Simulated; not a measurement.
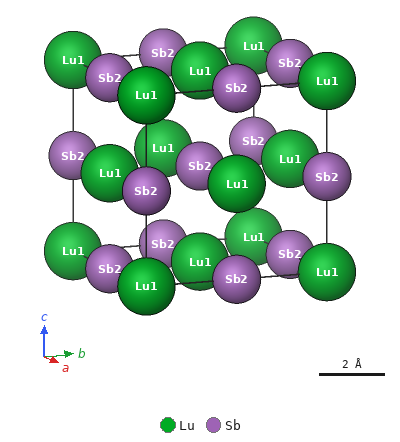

Fig. 1: The input geometry (spheres-only view of the cell 4 times as large as that of the calculation, set on its symmetry axes, seen slightly off an axis; atoms are numbered from 1 in the order of the input). An atom can appear more than once, as a periodic image.

# Run report: LuSb, single-point calculation

The run: single-point calculation of LuSb (Fm-3m, 2 atoms in the cell). Method and program: DFT, r2SCAN, plane waves, PAW.

The structure was built on a prototype by a generator. The geometry comes from this level: r2SCAN.

## The input
```yaml
crystal:
  lattice:
    - [0.0, 3.0394228678, 3.0394228678]
    - [3.0394228678, 0.0, 3.0394228678]
    - [3.0394228678, 3.0394228678, 0.0]
  atoms:
    - { symbol: Lu, position: [0.0, 0.0, 0.0] }
    - { symbol: Sb, position: [0.5, 0.5, 0.5] }
kpoints:
  mp_grid: { grid: [6, 6, 6] }
hamiltonian:
  xc: r2scan
scf:
  occupations: { method: fermi_dirac, width: 0.02 }
  n_extra_bands: 4
  max_iter: 78
output:
  forces: true
  stress: true
  eigenvalues: true
basis:
  ecutwfc: -100
```

Run as:
```bash
dft run input.yaml --threads 4 --pin off --max-ram 3686MiB --backend cpu --events-out ev --progress --plain --runs-dir out
```

## Output
```
Error: invalid value for `basis.ecutwfc`: must be finite and > 0; got -100 eV
```

## What the run reported

- outcome: refused by the program
- space group (tolerance 0.01 Å): Fm-3m (225)
- hardware: 4 threads of Arm Neoverse N1, 112 GiB of memory available, shared host

## What went wrong

Some settings of this run were drawn to be unusual or wrong. The program refused the input: “invalid value for `basis.ecutwfc`: must be finite and > 0; got -100 eV”

Run time: the run behind this (2 atoms in its input) lasted 0.23 s of wall time on 4 threads of Arm Neoverse N1. The machine was shared, and the program was a development build.
